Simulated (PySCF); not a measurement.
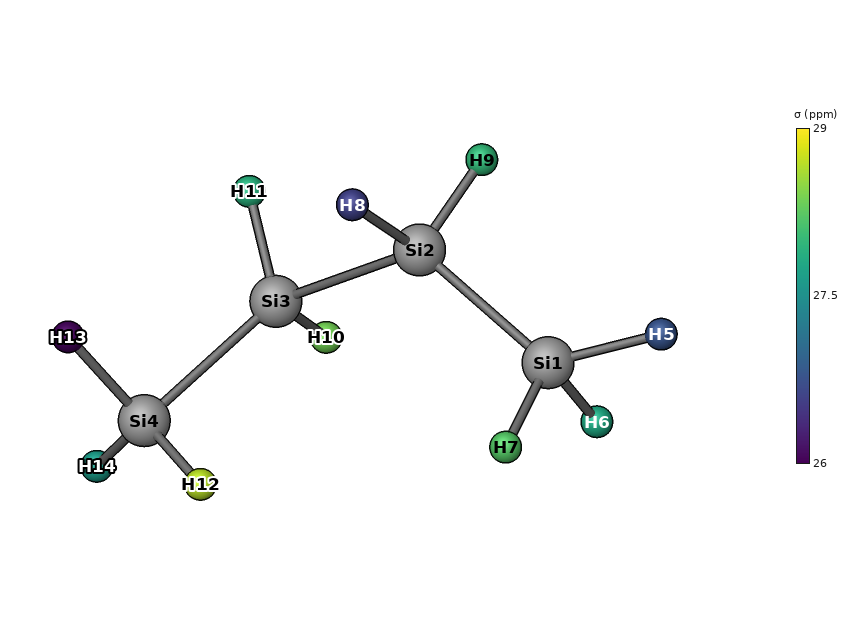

Atoms are coloured by their isotropic NMR shieldings (H only, the others grey). Geometry: a frame of a GFN2-xTB molecular-dynamics simulation, not a minimum. Level of theory: GIAO PBE0/pcSseg-1 NMR shielding, non-relativistic, gas phase (PySCF 2.14.0).

Give the isotropic NMR shieldings of the H atoms atom by atom.

```csv
atom,σ (ppm)
H5,26.79
H6,27.81
H7,28.21
H8,26.59
H9,28.00
H10,28.36
H11,27.92
H12,28.67
H13,26.07
H14,27.66
```

The PBE0/pcSseg-1 NMR shielding run behind this (14 atoms in its input) took 31 s (wall time) on one thread (processor not recorded).
